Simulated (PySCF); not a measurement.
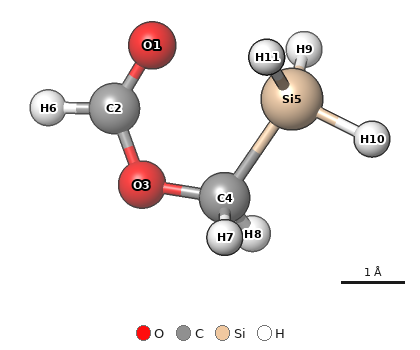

Figure 1. The structure as given in the input (ball-and-stick view, seen at a tilt; atoms are numbered from 1 in the order of the input).

# Geometry relaxation, with input and output: C2H6O2Si

- system: C2H6O2Si
- method: PBE0-D3(BJ)/def2-SVP geometry optimisation, gas phase (PySCF 2.14.0)

### Input file
```
{"job": {"xc": "PBE0", "basis": "def2-SVP", "d3": "d3bj", "grid": 1, "shake": 0.01, "kind": "geom"}, "charge": 0, "multiplicity": 1}
O      0.931210    -1.174870     0.940410
C      1.648670    -0.293770     0.539270
O      1.318190     0.736610    -0.190410
C     -0.007610     0.886280    -0.566040
Si    -1.254300    -0.500520     0.019270
H      2.729800    -0.279930     0.761000
H     -0.342980     1.855230    -0.179300
H     -0.024110     0.955900    -1.656600
H     -0.990640    -1.768470    -0.592560
H     -2.500040     0.020060    -0.569180
H     -1.470070    -0.462350     1.478460
```

The first line tells a small driver script what to run in PySCF; the rest is the geometry in Å.

Run on 1 CPU thread, shared host.

Launched with:
```bash
OMP_NUM_THREADS=1 python <driver script> task.json out
```

### The program's output
```
step   0  E = -519.11130196  max force = 0.031581
step   1  E = -519.11649720  max force = 0.006907
step   2  E = -519.11498687  max force = 0.023527
step   3  E = -519.11642055  max force = 0.009363
step   4  E = -519.11676704  max force = 0.005025
step   5  E = -519.11691834  max force = 0.001338
step   6  E = -519.11692134  max force = 0.000871
step   7  E = -519.11694100  max force = 0.000176
step   8  E = -519.11694051  max force = 0.000320
optimisation converged
```

### Trajectory as extended XYZ (Å, eV, eV/Å), 9 frames, from step=0 to step=8
```
11
Properties=species:S:1:pos:R:3:forces:R:3 step=0 energy=-14125.73803
O     0.9312   -1.1749    0.9404   -0.2194   0.2728  -0.1947
C     1.6487   -0.2938    0.5393    0.8661  -0.5314   0.4644
O     1.3182    0.7366   -0.1904    1.3215   0.0276   0.2825
C    -0.0076    0.8863   -0.5660   -1.6239  -0.4131  -0.0077
Si   -1.2543   -0.5005    0.0193    0.4215   1.3417   0.2583
H     2.7298   -0.2799    0.7610    0.1657   0.1095  -0.0155
H    -0.3430    1.8552   -0.1793   -0.1899   0.1776   0.0385
H    -0.0241    0.9559   -1.6566   -0.1295   0.0139  -0.3204
H    -0.9906   -1.7685   -0.5926    0.0593  -1.0646  -0.4354
H    -2.5000    0.0201   -0.5692   -0.5608   0.1908  -0.3060
H    -1.4701   -0.4623    1.4785   -0.1106  -0.1250   0.2361
11
Properties=species:S:1:pos:R:3:forces:R:3 step=1 energy=-14125.87939
O     1.0022   -1.3691    1.3083    0.0832  -0.1917   0.1360
C     1.7445   -0.5011    0.9374   -0.3551   0.2305  -0.1913
O     1.3799    0.5446    0.2169   -0.2626   0.0686  -0.1081
C    -0.0118    0.6790   -0.1690    0.3207  -0.1869   0.1819
Si   -1.3055   -0.6563    0.3341    0.1551  -0.1149  -0.0323
H     2.8286   -0.4559    1.1498    0.0711  -0.0325   0.0247
H    -0.3460    1.6501    0.2289   -0.0052   0.0101  -0.0106
H    -0.0148    0.7663   -1.2670   -0.0094   0.0055   0.0069
H    -1.0772   -2.0027   -0.2675   -0.0229   0.0990  -0.0580
H    -2.5482   -0.0922   -0.3073    0.0601   0.0154   0.0222
H    -1.5683   -0.7619    1.7933   -0.0349   0.0969   0.0287
11
Properties=species:S:1:pos:R:3:forces:R:3 step=2 energy=-14125.83830
O     1.0754   -1.4196    1.3769   -0.6247   0.5160  -0.4571
C     1.7219   -0.5043    0.9415    1.2098  -0.0965   0.2952
O     1.3652    0.5380    0.2145   -0.7313  -0.4077   0.0782
C    -0.0167    0.6717   -0.1679    0.1822  -0.0215   0.0714
Si   -1.3040   -0.6561    0.3288   -0.1067  -0.0517   0.0109
H     2.8128   -0.4239    1.1172    0.1167  -0.0053   0.0455
H    -0.3505    1.6430    0.2301   -0.0619   0.0004  -0.0181
H    -0.0214    0.7609   -1.2655   -0.0472   0.0044  -0.0128
H    -1.0902   -1.9919   -0.2928    0.0386   0.0275  -0.0173
H    -2.5316   -0.0685   -0.3135    0.0072  -0.0063   0.0089
H    -1.5775   -0.7484    1.7886    0.0173   0.0407  -0.0049
11
Properties=species:S:1:pos:R:3:forces:R:3 step=3 energy=-14125.87731
O     1.0375   -1.4010    1.3383   -0.2566   0.2625  -0.2206
C     1.7297   -0.5040    0.9371    0.4815   0.0078   0.1190
O     1.3702    0.5418    0.2161   -0.4651  -0.2123   0.0178
C    -0.0135    0.6760   -0.1680    0.1944  -0.0837   0.1021
Si   -1.3045   -0.6544    0.3316    0.0264  -0.1038  -0.0020
H     2.8171   -0.4381    1.1352    0.0809  -0.0257   0.0281
H    -0.3472    1.6474    0.2297   -0.0404   0.0060  -0.0198
H    -0.0167    0.7637   -1.2659   -0.0388   0.0081  -0.0068
H    -1.0792   -1.9963   -0.2762   -0.0013   0.0607  -0.0465
H    -2.5399   -0.0810   -0.3118    0.0337   0.0064   0.0184
H    -1.5702   -0.7531    1.7917   -0.0147   0.0740   0.0102
11
Properties=species:S:1:pos:R:3:forces:R:3 step=4 energy=-14125.88674
O     1.0153   -1.3857    1.3245   -0.1093   0.0885  -0.0815
C     1.7299   -0.5012    0.9356    0.2321   0.0478   0.0384
O     1.3699    0.5435    0.2149   -0.2584  -0.0998  -0.0066
C    -0.0124    0.6749   -0.1672    0.1565  -0.0520   0.0757
Si   -1.2998   -0.6568    0.3337    0.0535  -0.1071   0.0220
H     2.8174   -0.4471    1.1406    0.0279  -0.0246   0.0167
H    -0.3479    1.6459    0.2304   -0.0373   0.0067  -0.0232
H    -0.0174    0.7621   -1.2651   -0.0357   0.0130  -0.0071
H    -1.0726   -1.9972   -0.2752   -0.0159   0.0486  -0.0519
H    -2.5354   -0.0841   -0.3087    0.0178   0.0090   0.0122
H    -1.5636   -0.7533    1.7945   -0.0313   0.0700   0.0054
11
Properties=species:S:1:pos:R:3:forces:R:3 step=5 energy=-14125.89085
O     1.0192   -1.3747    1.3223   -0.0097  -0.0344   0.0237
C     1.7417   -0.4949    0.9367   -0.0381  -0.0068  -0.0219
O     1.3678    0.5423    0.2140    0.0062   0.0386  -0.0256
C    -0.0118    0.6654   -0.1624    0.0688  -0.0126   0.0293
Si   -1.2988   -0.6635    0.3362    0.0441  -0.0228   0.0294
H     2.8303   -0.4447    1.1407   -0.0206   0.0070  -0.0002
H    -0.3546    1.6355    0.2321   -0.0196   0.0013  -0.0081
H    -0.0245    0.7534   -1.2604   -0.0141   0.0047  -0.0064
H    -1.0853   -1.9973   -0.2879    0.0047   0.0037  -0.0175
H    -2.5238   -0.0742   -0.3092   -0.0168   0.0000   0.0010
H    -1.5771   -0.7464    1.7957   -0.0048   0.0214  -0.0036
11
Properties=species:S:1:pos:R:3:forces:R:3 step=6 energy=-14125.89094
O     0.9984   -1.3718    1.3127    0.0284  -0.0172   0.0095
C     1.7299   -0.4963    0.9325    0.0180   0.0130   0.0214
O     1.3676    0.5452    0.2105    0.0448  -0.0032   0.0092
C    -0.0094    0.6679   -0.1641   -0.0294   0.0370  -0.0339
Si   -1.2865   -0.6653    0.3405    0.0030  -0.0307   0.0303
H     2.8165   -0.4526    1.1470   -0.0147  -0.0064  -0.0094
H    -0.3579    1.6367    0.2293    0.0031   0.0014  -0.0022
H    -0.0278    0.7548   -1.2623    0.0001   0.0034  -0.0016
H    -1.0691   -1.9962   -0.2878   -0.0143  -0.0063  -0.0137
H    -2.5164   -0.0812   -0.3013   -0.0216   0.0013  -0.0047
H    -1.5621   -0.7404    1.8009   -0.0174   0.0077  -0.0049
11
Properties=species:S:1:pos:R:3:forces:R:3 step=7 energy=-14125.89147
O     1.0094   -1.3743    1.3167    0.0016   0.0016   0.0048
C     1.7354   -0.4953    0.9345   -0.0005  -0.0052  -0.0061
O     1.3686    0.5446    0.2117    0.0026   0.0033   0.0030
C    -0.0097    0.6671   -0.1637   -0.0077   0.0036  -0.0063
Si   -1.2909   -0.6655    0.3399    0.0084  -0.0090   0.0045
H     2.8224   -0.4483    1.1440   -0.0006   0.0014   0.0014
H    -0.3575    1.6363    0.2291    0.0027  -0.0004   0.0006
H    -0.0271    0.7540   -1.2621    0.0019  -0.0010   0.0007
H    -1.0764   -1.9972   -0.2886   -0.0029   0.0015  -0.0041
H    -2.5207   -0.0804   -0.3030   -0.0031  -0.0007   0.0009
H    -1.5701   -0.7402    1.7995   -0.0025   0.0051   0.0004
11
Properties=species:S:1:pos:R:3:forces:R:3 step=8 energy=-14125.89146
O     1.0097   -1.3719    1.3207    0.0009  -0.0046  -0.0094
C     1.7359   -0.4949    0.9342   -0.0058   0.0104   0.0164
O     1.3687    0.5442    0.2105    0.0039  -0.0052  -0.0066
C    -0.0098    0.6666   -0.1644   -0.0059   0.0004  -0.0024
Si   -1.2906   -0.6663    0.3399    0.0019   0.0017   0.0070
H     2.8230   -0.4474    1.1431    0.0021  -0.0022  -0.0046
H    -0.3572    1.6358    0.2288   -0.0002  -0.0009   0.0006
H    -0.0277    0.7538   -1.2627    0.0022  -0.0007   0.0004
H    -1.0778   -1.9975   -0.2903    0.0024   0.0005  -0.0003
H    -2.5214   -0.0810   -0.3015    0.0002  -0.0014  -0.0005
H    -1.5695   -0.7406    1.7996   -0.0019   0.0021  -0.0006
```

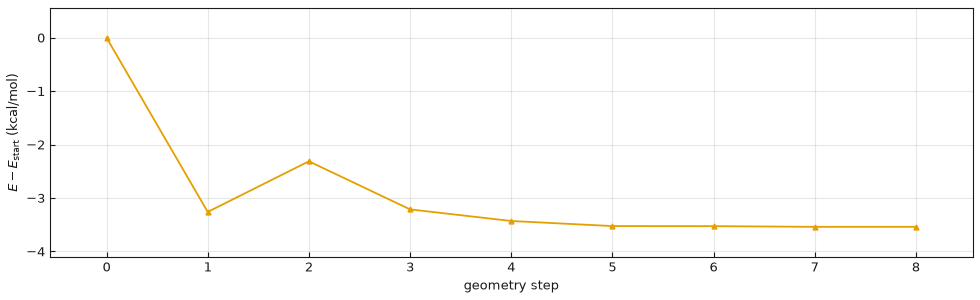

Figure 2. Progress of the relaxation, step by step (steps are counted from 0).

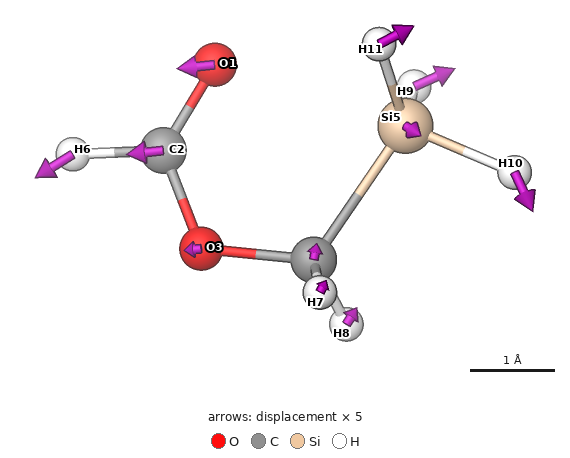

Figure 3. The starting structure with the displacements as pink arrows, magnified 5 times (ball-and-stick view, seen at a tilt). The two geometries are laid on each other by the best rigid fit. The largest moves after the best rigid fit, 0.11 Å, are those of H6, H9 and H10. Largest moves by element: H 0.11 Å, O 0.09 Å, C 0.09 Å, Si 0.05 Å. Distances before and after: Si5–H9 1.432 → 1.488 Å, O3–C4 1.386 → 1.434 Å, C4–Si5 1.954 → 1.916 Å, Si5–H10 1.473 → 1.506 Å. Among the angles that change: H9–Si5–H11 118.2° → 113.4°, O3–C4–Si5 116.9° → 121.0°, C4–Si5–H11 111.8° → 114.7°. After 8 geometry steps the energy has fallen by 3.54 kcal/mol. Largest force component: 1.6 eV/Å at the start, 0.016 eV/Å at the end. (Atoms are counted from 1 in the order of the input.)

### Summary

```tsv
quantity	value
outcome	converged
total energy	−519.116941 hartree
dipole moment	1.98 D
point group	Cs
wall time	31 s
peak memory	0.42 GiB
```

Hardware used: one thread of Arm Neoverse V1. The machine was shared with other jobs.
